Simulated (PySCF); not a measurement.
**Excited-state calculation, with input and output: C4H5B**

The run: excited-state calculation of C4H5B, SMILES C#CBC=C. Method and program: CIS/STO-3G, RHF (PySCF 2.14.0).

The geometry comes from this level: GFN2-xTB.

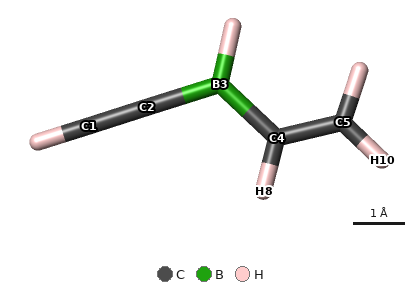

**Figure 1.** The input geometry (stick view, seen at a tilt; atoms are numbered from 1 in the order of the input). Bond lengths as drawn: B–C 1.50 to 1.55 Å, B–H 1.17 Å, C–C 1.21 to 1.33 Å and C–H 1.05 to 1.09 Å.

## The input (job.py)
```python
from pyscf import gto, scf, tdscf

system = gto.M(
    atom='geometry.xyz',
    verbose=4,
    basis='sto-3g',
    max_memory=1860,
)

calc0 = scf.RHF(system)
calc0.conv_tol = 1e-10
calc0.kernel()
if not calc0.converged:
    calc0 = calc0.newton().run(calc0.mo_coeff, calc0.mo_occ)

energy = calc0.e_tot
print('Final energy', energy)

td = tdscf.TDA(calc0)
td.nstates = 3
td.kernel()
td.analyze()
roots = td.e * 27.211386
osc = td.oscillator_strength()
print('state   eV      nm      f')
for i, (w, f) in enumerate(zip(roots, osc), 1):
    print('%3d %9.4f %8.1f %9.5f' % (i, w, 1239.842 / w, f))
```

## File geometry.xyz
```
10
C4H5B
C     -2.831600     0.050820     0.585900
C     -1.627700    -0.000740     0.638860
B     -0.126330    -0.061280     0.696930
C      0.687520     0.030350    -0.618850
C      2.019100    -0.014260    -0.664560
H     -3.881880     0.095850     0.545340
H      0.413040    -0.174080     1.731410
H      0.160460     0.136720    -1.561970
H      2.608740    -0.115930     0.233310
H      2.578660     0.052540    -1.586370
```

Machine: 1 thread of Arm Neoverse V1, 24 GiB of memory available, shared host.

Launched with:
```bash
OMP_NUM_THREADS=1 python job.py
```

## Output
```
PySCF version 2.14.0

[INPUT] num. atoms = 10
[INPUT] num. electrons = 34
[INPUT] charge = 0
[INPUT] spin (= nelec alpha-beta = 2S) = 0
[INPUT] symmetry False subgroup None
[INPUT] Mole.unit = angstrom
[INPUT] Symbol           X                Y                Z      unit          X                Y                Z       unit  Magmom
[INPUT]  1 C     -2.831600000000   0.050820000000   0.585900000000 AA   -5.350948494318   0.096035881650   1.107190536383 Bohr   0.0
[INPUT]  2 C     -1.627700000000  -0.000740000000   0.638860000000 AA   -3.075907212955  -0.001398397332   1.207270431940 Bohr   0.0
[INPUT]  3 B     -0.126330000000  -0.061280000000   0.696930000000 AA   -0.238729101316  -0.115802416913   1.317006827993 Bohr   0.0
[INPUT]  4 C      0.687520000000   0.030350000000  -0.618850000000 AA    1.299224505161   0.057353187881  -1.169457012187 Bohr   0.0
[INPUT]  5 C      2.019100000000  -0.014260000000  -0.664560000000 AA    3.815546018109  -0.026947494536  -1.255836393341 Bohr   0.0
[INPUT]  6 H     -3.881880000000   0.095850000000   0.545340000000 AA   -7.335690048427   0.181130249040   1.030543244770 Bohr   0.0
[INPUT]  7 H      0.413040000000  -0.174080000000   1.731410000000 AA    0.780532478490  -0.328963523764   3.271890709333 Bohr   0.0
[INPUT]  8 H      0.160460000000   0.136720000000  -1.561970000000 AA    0.303225453948   0.258363355751  -2.951695514787 Bohr   0.0
[INPUT]  9 H      2.608740000000  -0.115930000000   0.233310000000 AA    4.929804130198  -0.219075949621   0.440892002122 Bohr   0.0
[INPUT] 10 H      2.578660000000   0.052540000000  -1.586370000000 AA    4.872961168371   0.099286210585  -2.997804832226 Bohr   0.0

nuclear repulsion = 119.660266766166
number of shells = 20
number of NR pGTOs = 90
number of NR cGTOs = 30
basis = sto-3g
ecp = {}

******** <class 'pyscf.scf.hf.RHF'> ********
method = RHF
initial guess = minao
damping factor = 0
level_shift factor = 0
DIIS = <class 'pyscf.scf.diis.CDIIS'>
diis_start_cycle = 1
diis_space = 8
diis_damp = 0
SCF conv_tol = 1e-10
SCF conv_tol_grad = None
SCF max_cycles = 50
direct_scf = True
direct_scf_tol = 1e-13
Set gradient conv threshold to 1e-05
Initial guess from minao.
init E= -177.705164281664
  HOMO = -0.226111232165172  LUMO = 0.0469685498863839  gap/eV = 7.43088
cycle= 1 E= -176.726979565454  delta_E= 0.978  |g|= 0.326  |ddm|=  4.1
  HOMO = -0.308157828340074  LUMO = 0.170957366659126  gap/eV = 13.03739
cycle= 2 E= -176.769115452906  delta_E= -0.0421  |g|= 0.138  |ddm|= 0.63
  HOMO = -0.320447542269332  LUMO = 0.167476987806112  gap/eV = 13.27710
cycle= 3 E= -176.773676077921  delta_E= -0.00456  |g|= 0.0752  |ddm|= 0.226
  HOMO = -0.320383571747721  LUMO = 0.174514782213484  gap/eV = 13.46687
cycle= 4 E= -176.775532130727  delta_E= -0.00186  |g|= 0.0117  |ddm|= 0.0982
  HOMO = -0.320367694176935  LUMO = 0.174080832445336  gap/eV = 13.45463
cycle= 5 E= -176.775592646824  delta_E= -6.05e-05  |g|= 0.00466  |ddm|= 0.0169
  HOMO = -0.320508281239103  LUMO = 0.174304073017237  gap/eV = 13.46453
cycle= 6 E= -176.775612969394  delta_E= -2.03e-05  |g|= 0.00202  |ddm|= 0.011
  HOMO = -0.320667086532656  LUMO = 0.174645945778431  gap/eV = 13.47815
cycle= 7 E= -176.775619665802  delta_E= -6.7e-06  |g|= 0.000922  |ddm|= 0.00737
  HOMO = -0.320649290605334  LUMO = 0.174616719379967  gap/eV = 13.47687
cycle= 8 E= -176.775621484256  delta_E= -1.82e-06  |g|= 0.000251  |ddm|= 0.00495
  HOMO = -0.320614764388307  LUMO = 0.174645606934469  gap/eV = 13.47672
cycle= 9 E= -176.775621575274  delta_E= -9.1e-08  |g|= 3.93e-05  |ddm|= 0.0012
  HOMO = -0.320608123466135  LUMO = 0.174648499390323  gap/eV = 13.47662
cycle= 10 E= -176.77562157647  delta_E= -1.2e-09  |g|= 1.49e-05  |ddm|= 0.000109
  HOMO = -0.320609754086639  LUMO = 0.17464799675954  gap/eV = 13.47665
cycle= 11 E= -176.775621576605  delta_E= -1.35e-10  |g|= 3.8e-06  |ddm|= 3.52e-05
  HOMO = -0.320609277414163  LUMO = 0.174648665684032  gap/eV = 13.47666
cycle= 12 E= -176.775621576614  delta_E= -9.66e-12  |g|= 4.34e-07  |ddm|= 1.14e-05
  HOMO = -0.320609310560764  LUMO = 0.17464871413083  gap/eV = 13.47666
```

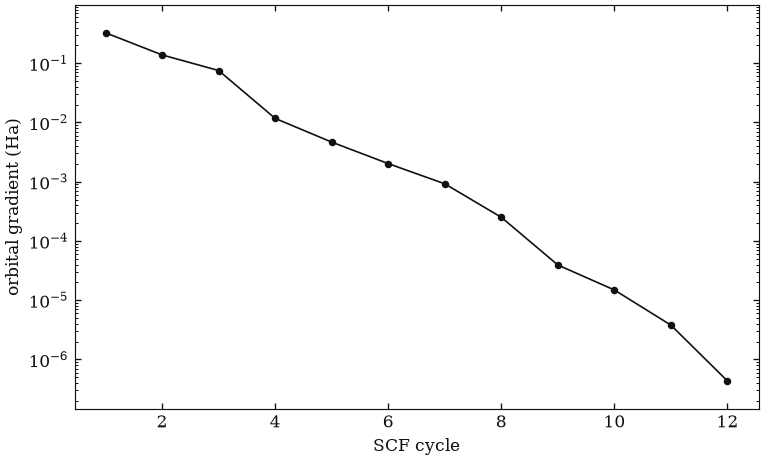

**Figure 2.** Convergence of the self-consistent field: orbital gradient against the SCF cycle. The residual falls at every step.

```
Extra cycle  E= -176.775621576615  delta_E= -5.68e-13  |g|= 2.16e-07  |ddm|= 7.92e-07
converged SCF energy = -176.775621576615
Final energy -176.77562157661478

******** <class 'pyscf.tdscf.rhf.TDA'> for <class 'pyscf.scf.hf.RHF'> ********
nstates = 3 singlet
deg_eia_thresh = 1.000e-03
wfnsym = None
conv_tol = 1e-05
eigh lindep = 1e-12
eigh level_shift = 0
eigh max_cycle = 100

Excitation energies (eV)
[5.49125636 7.03172917 7.86360812]

** Singlet excitation energies and oscillator strengths **
      16 -> 18       -0.61994
      16 -> 19        0.26992
      16 -> 21       -0.16640
      15 -> 18       -0.28266
      15 -> 19        0.16573
      15 -> 21       -0.10100
      16 -> 20        0.34530
      17 -> 18        0.48160
      17 -> 19       -0.13214
      12 -> 18       -0.16373
      14 -> 18        0.59509
      15 -> 20        0.14760
      16 -> 19        0.16515
      16 -> 21       -0.13510
      17 -> 20       -0.14653

** Transition electric dipole moments (AU) **
state          X           Y           Z        Dip. S.      Osc.
  1         0.0001      0.0016      0.0001      0.0000      0.0000
  2        -1.1236      0.0236      0.2027      1.3041      0.2247
  3         0.0017      0.0531      0.0051      0.0029      0.0005

** Transition velocity dipole moments (imaginary part, AU) **
state          X           Y           Z        Dip. S.      Osc.
  1         0.0000      0.0001     -0.0000      0.0000      0.0000
  2        -0.0921      0.0005      0.0315      0.0095      0.0244
  3         0.0003      0.0097      0.0009      0.0001      0.0002

** Transition magnetic dipole moments (imaginary part, AU) **
state          X           Y           Z
  1         0.5101     -0.0161     -0.0354
  2         0.0026      0.0656      0.0059
  3        -0.2178      0.0101     -0.0256
state   eV      nm      f
  1    5.4913    225.8   0.00000
  2    7.0317    176.3   0.22465
  3    7.8636    157.7   0.00055
```

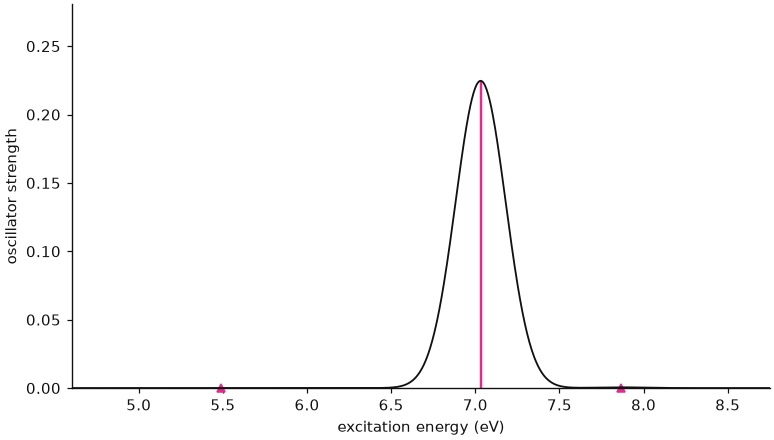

**Figure 3.** Computed excitations as sticks (degenerate states added up, dark ones marked on the axis), with a Gaussian envelope of 0.35 eV full width at half maximum, scaled to the tallest. Of the 3 states the lowest lies at 5.49 eV (f = 0.000); the strongest line is at 7.03 eV, or 176 nm (f = 0.225).

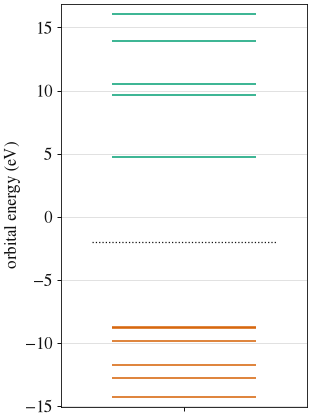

**Figure 4.** Orbital energies near the frontier (SCF reference); the dotted line parts filled from empty levels, and levels within 0.02 eV of each other stand side by side. Highest filled −8.72 eV, lowest empty 4.75 eV, 13.47 eV apart.

## Summary

```json
{"quantity": "outcome", "value": "converged"}
{"quantity": "total energy", "value": "−176.775622 hartree"}
{"quantity": "basis functions", "value": "30"}
{"quantity": "HOMO of the SCF reference", "value": "−8.72 eV"}
{"quantity": "LUMO of the SCF reference", "value": "4.75 eV"}
{"quantity": "lowest excitation", "value": "5.49 eV"}
{"quantity": "wall time", "value": "0.99 s"}
{"quantity": "peak memory", "value": "0.11 GiB"}
```
